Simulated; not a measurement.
# Interface layers in Ti/LiH/Ti, part 3 of 6

Aim: how does a layer inserted at one face change the conductance of Ti/LiH/Ti? Both electrodes are Ti hcp(0001); the barrier is LiH rock salt(111) (Li and Li faces). In the first transport cell, after relaxation, the nearest pair of electrode and barrier is Ti–Li at 3.14 Å, at a slant, at the lower face and Ti–Li at 3.15 Å, at a slant, at the upper one. Added layers are forced onto the same net, whatever their own spacing. All share a net of side 2.883 Å, which strains the lower electrode by -1.6 % and the barrier by +1.7 %, against typed lattice constants near PBE's. The first steps treat the bulk electrodes alone.

PBE DFT, plane waves, PAW files (the session's first sound run).

So far. Step 3 (Relaxation, 17 atoms): The largest force component on a free atom ends at 0.035 eV/Å. At one or more of this run's solves the program warned of density in the dipole ramp over its bound, where dipole, forces and levels can be off.

## (4) Transmission over a wide range of energy, inserted clean, atomic planes in the barrier 9

This step: PBE DFT, plane waves, PAW files; ballistic transmission by layer matching between semi-infinite leads.

System of this step: Ti/LiH/Ti. The cell holds 31 atoms: 22 Ti, 5 Li and 4 H. Its edges and angles: a = 2.883 Å, b = 2.883 Å, c = 75.683 Å, α = 90.0°, β = 90.0°, γ = 120.0°. Regions: left electrode, 11 atoms (11 Ti); barrier, 9 atoms (5 Li and 4 H); right electrode, 11 atoms (11 Ti). Vacuum lies along c.

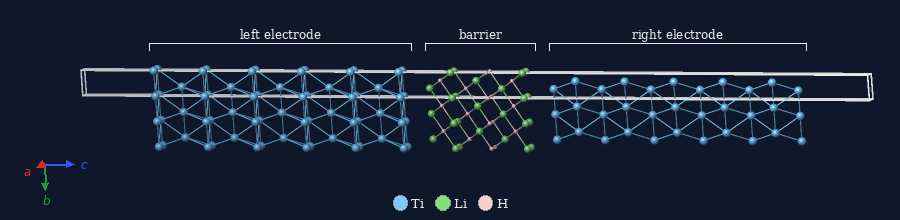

The cell of this step (titanium blue, lithium green, hydrogen pink). Bonds to atoms that aren't drawn are left out. 1×3×1 cells are drawn. Some periodic images of atoms are drawn too.

The relaxed core is set between ideal electrode layers (this cell holds 9 atomic planes between the electrodes; where that differs from the relaxed slab, whole periods were copied in or cut out without a new relaxation), which the solver continues as semi-infinite leads. A wide energy window on a coarse mesh (18×18) shows where the Fermi level lies against the barrier's bands; the projected density of states shows how far the metals' states reach in.

input.yaml reads:

```yaml
crystal:
  lattice:
    - [2.883, 0.0, 0.0]
    - [-1.4415, 2.4967512391, 0.0]
    - [0.0, 0.0, 75.6827233074]
  atoms:
    - { symbol: Ti, position: [0.0, 0.0, 0.0924913863] }
    - { symbol: Ti, position: [0.33333333, 0.66666667, 0.1237398751] }
    - { symbol: Ti, position: [0.0, 0.0, 0.1549883638] }
    - { symbol: Ti, position: [0.33333333, 0.66666667, 0.1862368525] }
    - { symbol: Ti, position: [0.0, 0.0, 0.2174853412] }
    - { symbol: Ti, position: [0.33333333, 0.66666667, 0.24873383] }
    - { symbol: Ti, position: [0.0, 0.0, 0.2799823187] }
    - { symbol: Ti, position: [0.33333333, 0.66666667, 0.3112308074] }
    - { symbol: Ti, position: [0.0, 0.0, 0.3424792961] }
    - { symbol: Ti, position: [0.33333333, 0.66666667, 0.3737277849] }
    - { symbol: Ti, position: [0.0, 0.0, 0.4036660485] }
    - { symbol: Li, position: [0.33333333, 0.66666667, 0.4387879762] }
    - { symbol: H, position: [0.66666667, 0.33333333, 0.4542622627] }
    - { symbol: Li, position: [0.0, 0.0, 0.4696631741] }
    - { symbol: H, position: [0.33333333, 0.66666667, 0.484866046] }
    - { symbol: Li, position: [0.66666667, 0.33333333, 0.4998859262] }
    - { symbol: H, position: [0.0, 0.0, 0.5151420721] }
    - { symbol: Li, position: [0.33333333, 0.66666667, 0.5301152424] }
    - { symbol: H, position: [0.66666667, 0.33333333, 0.5457395797] }
    - { symbol: Li, position: [0.0, 0.0, 0.5609723906] }
    - { symbol: Ti, position: [0.33333333, 0.66666667, 0.5963814969] }
    - { symbol: Ti, position: [0.66666667, 0.33333333, 0.6262722151] }
    - { symbol: Ti, position: [0.33333333, 0.66666667, 0.6575207039] }
    - { symbol: Ti, position: [0.66666667, 0.33333333, 0.6887691926] }
    - { symbol: Ti, position: [0.33333333, 0.66666667, 0.7200176813] }
    - { symbol: Ti, position: [0.66666667, 0.33333333, 0.75126617] }
    - { symbol: Ti, position: [0.33333333, 0.66666667, 0.7825146588] }
    - { symbol: Ti, position: [0.66666667, 0.33333333, 0.8137631475] }
    - { symbol: Ti, position: [0.33333333, 0.66666667, 0.8450116362] }
    - { symbol: Ti, position: [0.66666667, 0.33333333, 0.8762601249] }
    - { symbol: Ti, position: [0.33333333, 0.66666667, 0.9075086137] }
kpoints:
  mp_grid: { grid: [12, 12, 1] }
scf:
  occupations: { method: fermi_dirac, width: 0.1 }
  max_iter: 150
hamiltonian:
  xc: pbe
output:
  transmission:
    kmesh: [18, 18]
    e_range: [-2.5, 2.5]
    de: 0.1
    leads: [[4, 6], [25, 27]]
  dos: { projected: true, e_range: [-6, 5], de: 0.05 }
  write_potential: true
  write_density: true
  volumetric_format: npy
```

The run is started by

```
$ dft run input.yaml --threads 4 --pin off --max-ram 10240MiB --backend cpu --events-out ev --progress --plain --runs-dir out
```

Numbers of over 12 decimals in the logs are rounded to 6 here.

Output:

```text
[...]
Crystal: 31 atoms, lattice volume = 544.774 Å³
Basis set: ecut = 420 eV, 10621 PW (Γ)
Bands: 173, of which v1, the nominal top of the filled ones, is band 142 counted from 1 (141 counted from 0)
Symmetry: 6 space group operations
[...]
k-points: 19 of 144 (time reversal used)
[...]
SCF iter   1: F=—  HF=-56080.905352 eV  |F-HF|=—  |Δ(HF+E_count)|=         —  Δρ=1.37e-2  dr2=6.77e1  ethr=1.77e-3  ⟨swp⟩=10.6  Hψ=16168  notcnv=0
[...]
SCF iter   9: F=-56080.633096 eV  HF=-56080.633096 eV  |F-HF|=2.08e-8  |Δ(HF+E_count)|=   6.49e-8  Δρ=1.81e-6  dr2=3.89e-8  ethr=3.53e-11  ⟨swp⟩=14.8  Hψ=10917  notcnv=0
the search or the solves at the SCF's close seem to have found levels that the self-consistency loop had missed (the run counts 1). By its estimate they hold 1.11e-8 electrons. The energies and the density leave them out; if the run goes on with those levels, later outputs use occupations computed again with them
SCF 1 converged in 9 iterations: F = -56080.633096 eV  dr2 = 3.89e-8
[...]
transmission: 212 of 2072 steps passed
transmission: 420 of 2072 steps passed
[...]
transmission: 2072 of 2072 steps passed
WARN: The output density's exchange-correlation potential varies sharply where the density is thin. Do not read a vacuum level from v_tot or v_xc, or from such a field of the output density. On a cell that repeats whose density bears no net charge and no dipole along the vacuum's axis use v_es (v_loc + v_h of the components); under efield.dipole_correction with no amplitude use v_es + v_field, which holds any externa [...]
SCF converged after 9 iterations
Free energy (F): -56080.633096 eV
[...]
Internal energy: -56079.618942 eV  (E = F + TS)
E sigma→0 (E₀):  -56080.126019 eV
Entropy (-TS):   -1.014154 eV (-32.715 meV/atom)
Fermi energy:    9.148235 eV
[...]
--- Band table (eV; the first three rows and the last of 19) ---
  k-point 0: bands = [... 138 lower, 9.6979, 9.8171, 9.8172, 9.9054, 9.9054, 9.9054, 9.9056, 9.9069, ... 27 higher]
  k-point 1: bands = [... 138 lower, 9.6146, 9.6252, 9.6252, 9.6852, 9.6882, 9.7585, 9.7606, 9.8016, ... 27 higher]
  k-point 2: bands = [... 138 lower, 9.2569, 9.3166, 9.3198, 9.3994, 9.4016, 9.4791, 9.4800, 9.5393, ... 27 higher]
  k-point 18: bands = [... 138 lower, 8.4947, 8.9855, 8.9858, 9.0233, 9.0239, 9.0329, 9.0365, 9.1160, ... 27 higher]
--- Transmission ---
  basis      : 61 plane waves across, 56 finite elements along
  points     : 37, standing for a mesh of 18 x 18
  energies   : 51 from -2.500000 to 2.500000 eV about the Fermi level, 0.100000 eV apart; the leads are filled to 0.000000 eV, and channels, transmission and decay are at 0.000000 eV
  crystal 0  : Ti2, at the sites [4, 6], period 4.7299 Å, over 23.65 Å; its Hamiltonian steps by up to 50.3 meV: too much for a lead, lay more layers or, if its atoms are ordered, name the step of that order
    offset         : up to 0.0000 Å between an atom of the period and one for which it stands
    channels       : 6.666667e-1 a spin
    conductance    : none, the energies end too early or step too widely for 300 K: set another output.transmission.e_range or a lower de, or, where they end at an eighth of basis.ecutwfc, a higher one
    slowest decay  : 0.0459 /Å at (0.2222, 0.2222)
[...]
channels       : 6.666667e-1 a spin
[...]
slowest decay  : 0.0492 /Å at (0.2222, 0.2222)
  junction   : crystal 0 to crystal 1, 18.34 to 54.01 Å
    transmission   : 1.427681e-4 a spin
[...]
```

Wall time 3.3 min (4 threads of Arm Neoverse V1, shared host); peak memory 3.2 GiB.

In the SCF lines HF is the Harris–Foulkes energy and dr2 the Hartree energy of the density residual, in eV; the loop may stop once dr2 is under the threshold and the program's other checks hold. Hψ counts applications of the Hamiltonian.

This step gave:

| Property | Result |
| --- | --- |
| free energy | -56080.6331 eV |
| Fermi energy | 9.148 eV |
| level to which the leads are filled | 0 eV from the Fermi level |
| transmission at the Fermi level (a spin, zone mean) | 1.43e-4 |
| channels of the lower lead | 0.6667 |
| channels of the upper lead | 0.6667 |
| potential step in the lower lead | 50.3 meV |
| potential step in the upper lead | 20.9 meV |

One spin. Table of transmission, zone mean by energy, zero at the Fermi level:

| energy (eV) | transmission, zone mean |
| --- | --- |
| -2.500 | 4.5e-4 |
| -2.000 | 5.5e-4 |
| -1.500 | 2.3e-4 |
| -1.200 | 0.0342 |
| -1.000 | 0.00263 |
| -0.500 | 2.8e-4 |
| 0.000 | 1.4e-4 |
| 0.500 | 0.00120 |
| 1.000 | 0.0363 |
| 1.400 | 0.274 |
| 1.500 | 0.272 |
| 2.000 | 0.0243 |
| 2.300 | 0.138 |
| 2.500 | 0.0381 |

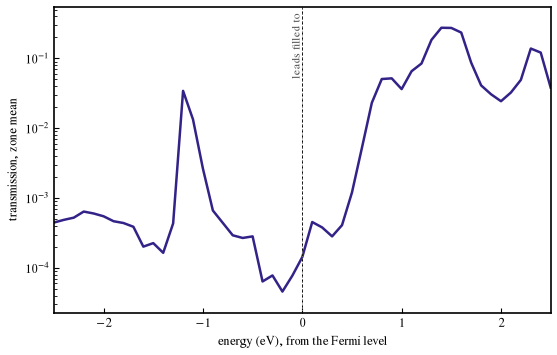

Transmission, zone mean against energy.

One spin. Table of open channels, zone mean by energy, zero at the Fermi level:

| energy (eV) | lower lead | upper lead |
| --- | --- | --- |
| -2.50 | 0.796 | 0.796 |
| -2.20 | 0.806 | 0.806 |
| -1.90 | 0.713 | 0.713 |
| -1.60 | 0.627 | 0.627 |
| -1.30 | 0.590 | 0.590 |
| -1.00 | 1.05 | 1.05 |
| -0.70 | 1.38 | 1.38 |
| -0.40 | 0.611 | 0.611 |
| -0.10 | 0.630 | 0.630 |
| 0.00 | 0.667 | 0.667 |
| 0.10 | 0.778 | 0.778 |
| 0.40 | 1.23 | 1.23 |
| 0.70 | 1.33 | 1.31 |
| 1.00 | 0.802 | 0.802 |
| 1.30 | 1.24 | 1.24 |
| 1.60 | 1.03 | 1.03 |
| 1.90 | 1.17 | 1.17 |
| 2.20 | 1.11 | 1.11 |
| 2.50 | 1.04 | 1.04 |

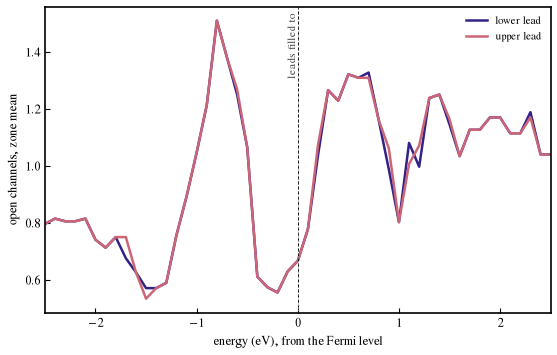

Open channels, zone mean against energy.

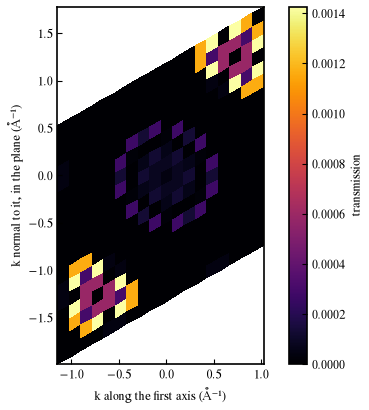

Transmission over k1 and k2. At 0.0000 eV from the Fermi level.

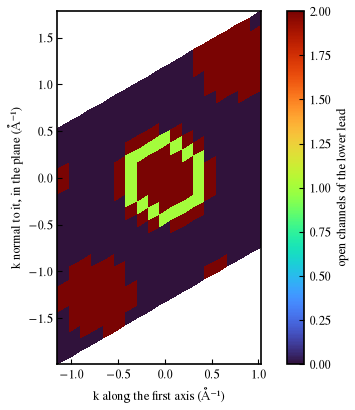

Open channels of the lower lead over k1 and k2. At 0.0000 eV from the Fermi level.

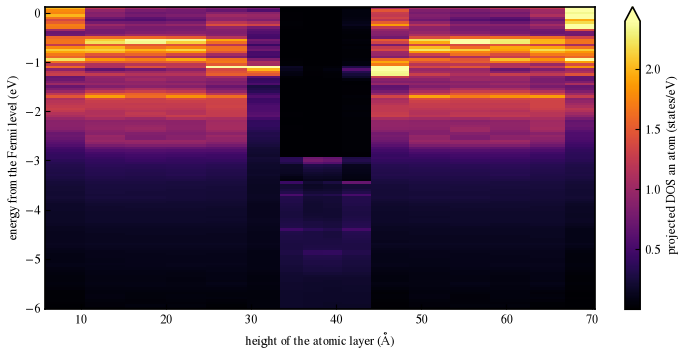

Projected DOS an atom over height of the atomic layer and energy from the Fermi level. Layers: Ti Ti Ti Ti Ti Ti Ti Ti Ti Ti Ti Li H Li H Li H Li H Li Ti Ti Ti Ti Ti Ti Ti Ti Ti Ti Ti; projections on atoms miss part of the total, and the computed bands can run out at the top of the range; a column is the mean of 2 neighbouring layers, the last of those left over.

At the Fermi level the transmission is 1.4e-4, as a zone mean for one spin on this coarse mesh. At the Fermi level the layers of this cell's barrier hold from 0.0027 to 0.11 states an eV and atom. In the worse lead the potential repeats within 50 meV, which the program flags as too much for a lead, so G carries that doubt.

## (5) Conductance, inserted clean, atomic planes in the barrier 9

The conductance needs T(E) within ten thermal energies of the Fermi level, on steps under 1.5 kT, and a finer mesh (36×36), since the current can rest on few wavevectors.

Edit input.yaml of step 4 so:

```diff
@@ -46,9 +46,5 @@
   transmission:
-    kmesh: [18, 18]
-    e_range: [-2.5, 2.5]
-    de: 0.1
+    kmesh: [36, 36]
+    e_range: [-0.26, 0.27]
+    de: 0.0375
     leads: [[4, 6], [25, 27]]
-  dos: { projected: true, e_range: [-6, 5], de: 0.05 }
-  write_potential: true
-  write_density: true
-  volumetric_format: npy
```

Output:

```text
[...]
Crystal: 31 atoms, lattice volume = 544.774 Å³
Basis set: ecut = 420 eV, 10621 PW (Γ)
Bands: 173, of which v1, the nominal top of the filled ones, is band 142 counted from 1 (141 counted from 0)
Symmetry: 6 space group operations
[...]
k-points: 19 of 144 (time reversal used)
[...]
SCF iter   1: F=—  HF=-56080.905352 eV  |F-HF|=—  |Δ(HF+E_count)|=         —  Δρ=1.37e-2  dr2=6.77e1  ethr=1.77e-3  ⟨swp⟩=10.6  Hψ=16168  notcnv=0
[...]
SCF iter   9: F=-56080.633096 eV  HF=-56080.633096 eV  |F-HF|=2.08e-8  |Δ(HF+E_count)|=   6.49e-8  Δρ=1.81e-6  dr2=3.89e-8  ethr=3.53e-11  ⟨swp⟩=14.8  Hψ=10917  notcnv=0
[...]
SCF 1 converged in 9 iterations: F = -56080.633096 eV  dr2 = 3.89e-8
[...]
transmission: 716 of 7112 steps passed
transmission: 1428 of 7112 steps passed
[...]
transmission: 7112 of 7112 steps passed
SCF converged after 9 iterations
Free energy (F): -56080.633096 eV
[...]
Internal energy: -56079.618942 eV  (E = F + TS)
E sigma→0 (E₀):  -56080.126019 eV
Entropy (-TS):   -1.014154 eV (-32.715 meV/atom)
Fermi energy:    9.148235 eV
[...]
--- Band table (eV; the first three rows and the last of 19) ---
  k-point 0: bands = [... 138 lower, 9.6979, 9.8171, 9.8172, 9.9054, 9.9054, 9.9054, 9.9056, 9.9069, ... 27 higher]
  k-point 1: bands = [... 138 lower, 9.6146, 9.6252, 9.6252, 9.6852, 9.6882, 9.7585, 9.7606, 9.8016, ... 27 higher]
  k-point 2: bands = [... 138 lower, 9.2569, 9.3166, 9.3198, 9.3994, 9.4016, 9.4791, 9.4800, 9.5393, ... 27 higher]
  k-point 18: bands = [... 138 lower, 8.4947, 8.9855, 8.9858, 9.0233, 9.0239, 9.0329, 9.0365, 9.1160, ... 27 higher]
--- Transmission ---
  basis      : 61 plane waves across, 56 finite elements along
  points     : 127, standing for a mesh of 36 x 36
  filling    : by the input's occupations and mesh, since the crystals that have channels conduct as metals do. If one of these is a semiconductor, that mesh has misplaced its level
[...]
filled         : 34.7 meV under the level at which it is neutral
    channels       : 6.296296e-1 a spin
    conductance    : 6.8616e14 S/m² at 300 K; may be off by some 0.0 % by where its bands' edges are placed, 4.9 % from the k-mesh, 5.7 % from the distance to neutral
    slowest decay  : 0.0269 /Å at (0.1944, 0.0278)
[...]
filled         : 36.9 meV under the level at which it is neutral
    channels       : 6.203704e-1 a spin
[...]
slowest decay  : 0.0225 /Å at (0.1944, 0.0278)
  junction   : crystal 0 to crystal 1, 18.34 to 54.01 Å
    transmission   : 1.472234e-4 a spin
    conductance    : 1.9326e11 S/m² at 300 K (1.8091e11 on every other point, 1.9609e11 on every other energy)
    error estimate : 1.5 % from the energy spacing and 14.2 % from band edges of the leads and from resonances (wavevectors taken as independent; lower de), 21.6 % from the k-mesh, 123.6 % from the steps of its leads' Hamiltonians or their offsets (lay more layers), 57.6 % from the distance to neutral
    resistance     : 5.1728e0 Ω µm² beyond half of each lead's own
```

Run time: 4.7 min. Hardware: 4 threads; peak memory 2.7 GiB; 17 min of CPU time.

This step gave:

- transmission at the Fermi level (a spin, zone mean): 1.47e-4
- channels of the lower lead: 0.6296
- channels of the upper lead: 0.6204
- ballistic conductance of the lower lead: 6.86e14 S/m²
- ballistic conductance of the upper lead: 6.84e14 S/m²
- junction conductance: 1.93e11 S/m²
- error estimates by source, in the log's order: 1.5, 14.2, 21.6, 123.6, 57.6 %
- resistance-area product beyond the leads: 5.173 Ω um²

One spin. Table of transmission, zone mean by energy, zero at the Fermi level:

```
energy (eV)  transmission, zone mean
     -0.260                   4.9e-5
     -0.223                   4.6e-5
     -0.185                   4.5e-5
     -0.147                   5.9e-5
     -0.110                   6.5e-5
     -0.072                   7.7e-5
     -0.035                   9.7e-5
      0.003                   1.5e-4
      0.040                   2.3e-4
      0.077                   5.0e-4
      0.115                   5.4e-4
      0.152                   4.6e-4
      0.190                   3.8e-4
      0.228                   3.8e-4
      0.265                   3.6e-4
```

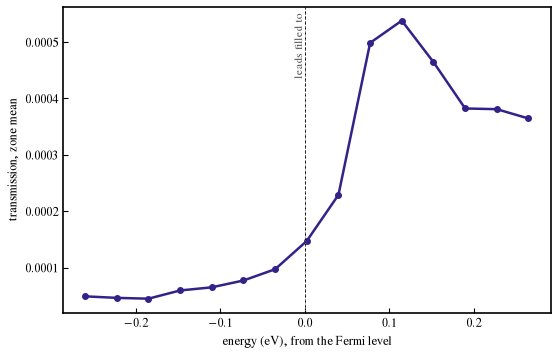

Transmission, zone mean, plotted against energy.

One spin. The open channels, zone mean by energy, zero at the Fermi level:

| energy (eV) | lower lead | upper lead |
| --- | --- | --- |
| -0.260 | 0.5 | 0.5 |
| -0.223 | 0.537 | 0.509 |
| -0.185 | 0.560 | 0.560 |
| -0.147 | 0.600 | 0.591 |
| -0.110 | 0.630 | 0.606 |
| -0.072 | 0.574 | 0.593 |
| -0.035 | 0.579 | 0.583 |
| 0.003 | 0.630 | 0.620 |
| 0.040 | 0.676 | 0.671 |
| 0.077 | 0.722 | 0.704 |
| 0.115 | 0.824 | 0.824 |
| 0.152 | 0.898 | 0.889 |
| 0.190 | 1.05 | 1.02 |
| 0.228 | 1.16 | 1.15 |
| 0.265 | 1.28 | 1.27 |

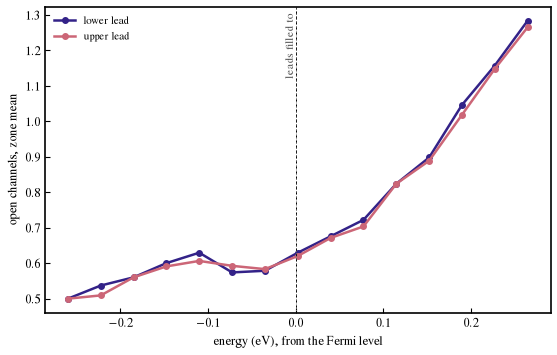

Open channels, zone mean against energy.

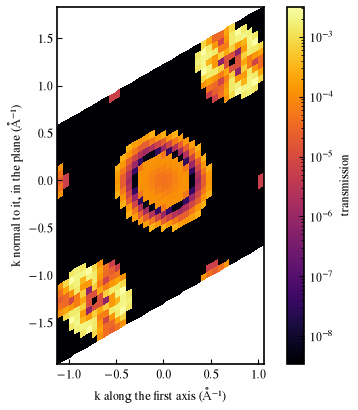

Transmission over k1 and k2. At 0.0025 eV from the Fermi level; zeros and values more than six decades under the largest are shown at that floor.

G = 1.9e11 S/m² (1/G = 5.17 Ω µm²). The largest error estimate is 124 %, from the leads' potential steps. In the worse lead the potential repeats within 50 meV, which the program flags as too much for a lead, so G carries that doubt. By hand, Landauer's formula with T at one energy: G = (e²/h) ΣT / A = 3.874e-5 S × 2.9e-4 / 7.198 Å² = 1.6e11 S/m², with T summed over both spins. The printed value averages T over the Fermi window and is 1.2 times this.

(Part 3 of 6 ends here.)

[Logs are printed without paths, hosts, clocks, repeated set-up lines and the standing remarks that a program may print on its own settings, such as how far it seeks lower states.]

[Hosts, paths, dates, database ids (printed as entryN), source tags and the programs' standing remarks are cut or masked in the printed files.]
